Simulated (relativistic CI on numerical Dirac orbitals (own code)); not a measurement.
```
atom Rh  Z=45  charge=3  electrons=42
nucleus A=103  rms_radius_fm=4.4945
hamiltonian dirac-coulomb  breit=on  qed=on  c_scale=1
orbitals kli  potential=per-configuration
slater_scale 1
correlation none
mixing on
configurations
  [Kr] 4d6
  [He] 2s2 2p5 3s2 3p6 3d10 4s2 4p6 4d7
end
absorption L2,3 T=80 lorentz=0.96 gauss=0.5
crystal_field Oh 10Dq=58600
```

Multiplet model: relativistic Dirac–Coulomb–Breit theory, one configuration a step, Slater integrals scaled by 1, 80 K, Voigt broadening (Lorentzian 0.96 eV, Gaussian 0.5 eV full widths), computed with a radial Dirac CI code.

The L₂,₃ X-ray absorption spectrum that results:

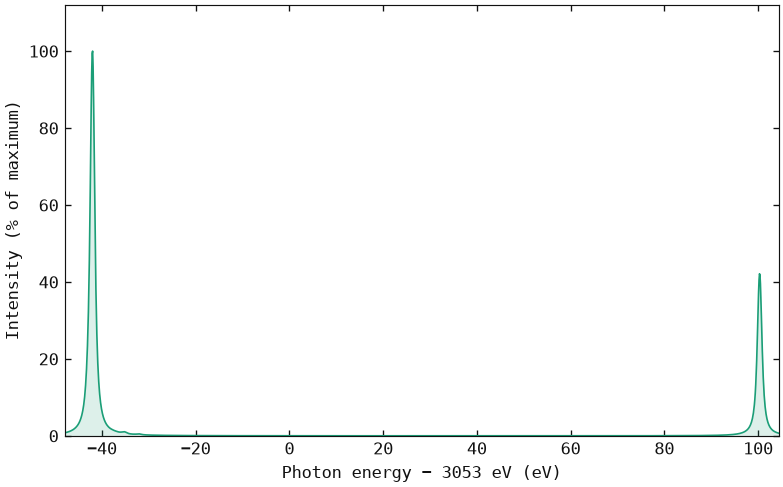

The main maxima lie at 3011.0 eV (100) and 3153.3 eV (42), heights in % of the largest; the centroid is at 3052.6 eV. The lower edge holds 0.71 of the intensity (branching ratio, edges parted at 3087 eV), and the core spin-orbit splitting of the orbitals is 147 eV. The ground state has S = 0.01.

Caveat: free-ion energies, so absolute edge positions are off by a few eV from solids.
